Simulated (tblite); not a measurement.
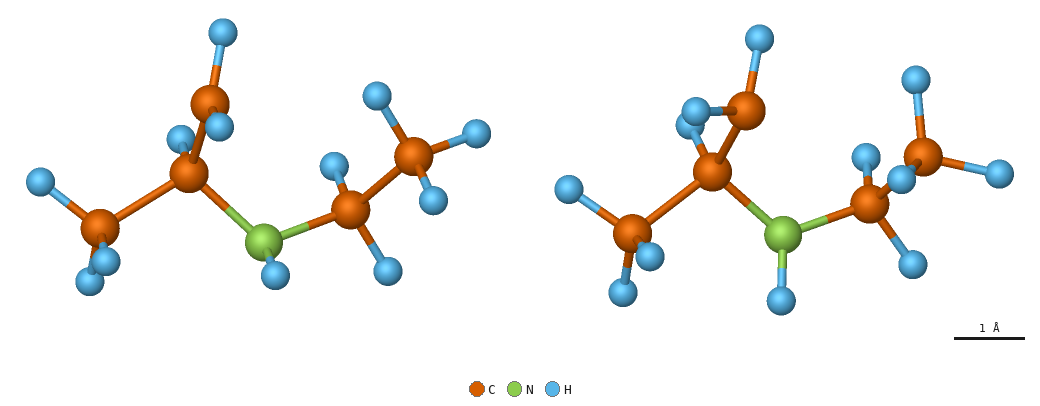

Two geometries of C₅H₁₂N (multiplicity 2), drawn at one scale. One is the start of a relaxation, the other its converged end. The picture is a ball-and-stick view, seen at a tilt.

These are results of tblite, GFN2-xTB geometry optimisation, gas phase, not measurements. 

> Which of the two is the end point?

The left one is the relaxed one. Over 80 geometry steps the energy falls by 1.122 eV. An H atom moves most after the best rigid fit: 0.83 Å. Largest moves by element: H 0.83 Å, C 0.26 Å, N 0.22 Å. Some distances before and after: C–N 1.408 → 1.474 Å, C–N 1.396 → 1.445 Å, C–H 1.119 → 1.074 Å, C–H 1.130 → 1.087 Å. Among the angles between lasting bonds that change: C–C–H 110.3° → 122.0°, N–C–H 114.9° → 106.3°, C–C–H 111.1° → 119.4°. Groups turn about C–C by about 35°.

Timing: the GFN2-xTB geometry optimisation behind this (18 atoms in its input) took 0.43 s of wall time on one thread of Arm Neoverse V1, with a peak memory of 0.18 GiB. The host was shared, so the time is rough.
